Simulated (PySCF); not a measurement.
## Electronic structure of C$_{3}$H$_{7}$NSi$_{2}$ (SMILES C=C[SiH2][SiH2]C#N) in real space

```xyz
13

C    -1.5960    0.9636   -0.7310
C    -1.7233    0.1352    0.2937
Si   -0.3207   -0.8551    1.0689
Si    1.6032   -0.7725   -0.2178
C     2.0639    1.0066   -0.5533
N     2.3150    2.1087   -0.7458
H    -2.4295    1.5175   -1.1365
H    -0.6464    1.1379   -1.2144
H    -2.7067    0.0134    0.7340
H    -0.1006   -0.3524    2.4329
H    -0.7831   -2.2462    1.2033
H     2.8119   -1.3123    0.4159
H     1.5079   -1.3439   -1.5676
```

Geometry: GFN2-xTB.

Theory: PBE0/pcSseg-1, SCF density, gas phase, non-relativistic in PySCF.

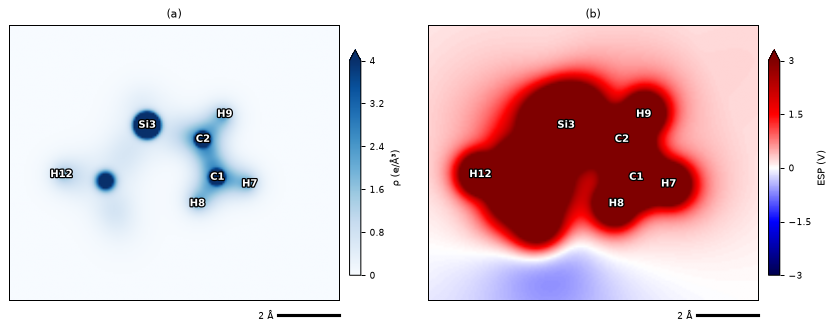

Figure 1. (a) electron density; (b) molecular electrostatic potential on the plane of atoms C1, C2 and H9.

Describe what can be read from this map.

Answer.
- The plane passes through C, Si and H nuclei.
- C–C (1.32 Å): ρ at the midpoint is about 2.3 e/Å³.
- C–Si (1.88 Å): ρ at the midpoint is about 0.93 e/Å³.
- C–H (1.08 Å): the density is about 2 e/Å³ at the midpoint.
- In this plane, outside the dense part of the molecule, the potential is most negative (−0.6 V) near N6, which lies off the plane.

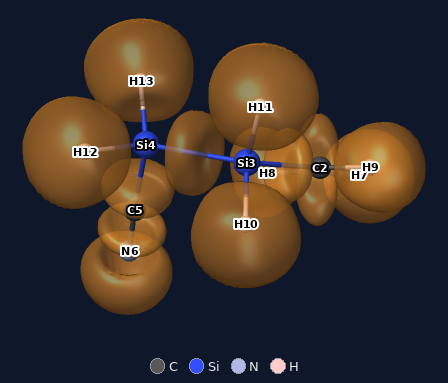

Figure 2. Isosurface of the ELF at 0.8 (orange), seen from one side. Only the valence region is drawn (cores and ρ < 0.01 e/Å³ removed).

Identify the bonds, lone pairs and shells in this picture.

Answer. At this value the surface marks out one region between bonded C–C atoms (shared pairs), one region between bonded C–N atoms (shared pairs), two regions between bonded C–Si atoms (shared pairs), one region between bonded Si–Si atoms (shared pairs), seven regions around hydrogen nuclei and one lobe on N, pointing away from the bonds (lone pairs). Along the contacts the grid gives the following. C–N (1.15 Å): the ELF peaks at about 0.85 between the atoms: a multiple bond. C–C (1.32 Å): the ELF peaks at about 0.90 between the atoms; a short, multiple covalent bond.

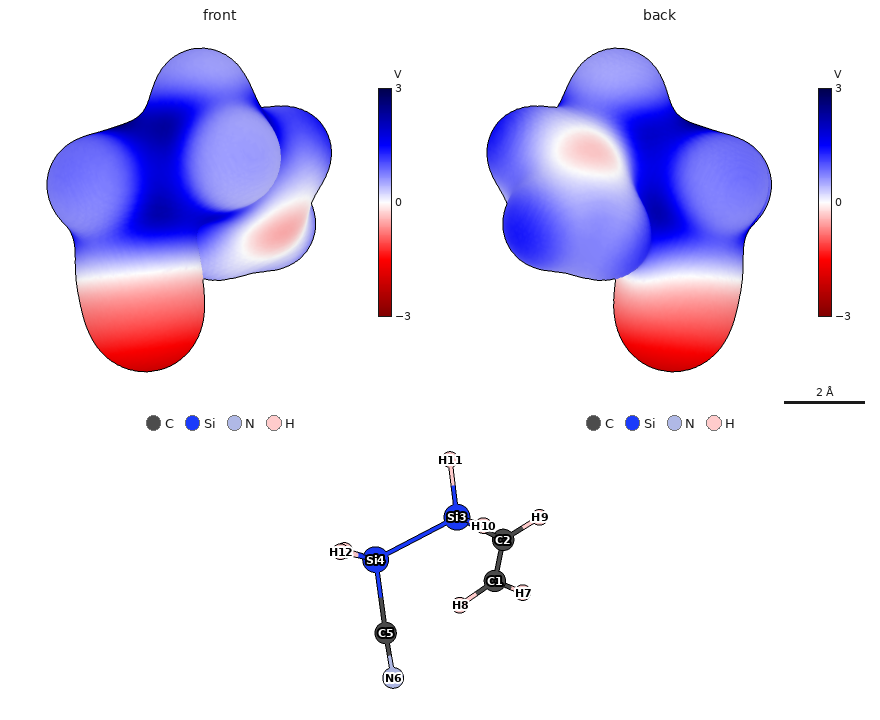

Figure 3. The molecular electrostatic potential painted on the density surface at 0.004 e/bohr³, seen from the front and from behind; the colour scale runs from red (negative) to blue (positive). The bare structure is drawn below in the same view.

Which sites attract a positive test charge, and which a negative one?

Answer. A positive charge is drawn to the negative regions and a negative charge to the positive ones. The most negative region (about −2.0 V, or −46 kcal/mol for a unit charge) lies over N6, the most positive (about +2.6 V, or +60 kcal/mol for a unit charge) over Si4. N6 is a likely acceptor of a hydrogen bond.

Run time: the PBE0/pcSseg-1 NMR shielding run behind this (13 atoms in its input) took 37 s of wall time on one thread of Arm Neoverse N1, with a peak memory of 0.72 GiB. The host was shared with other jobs.
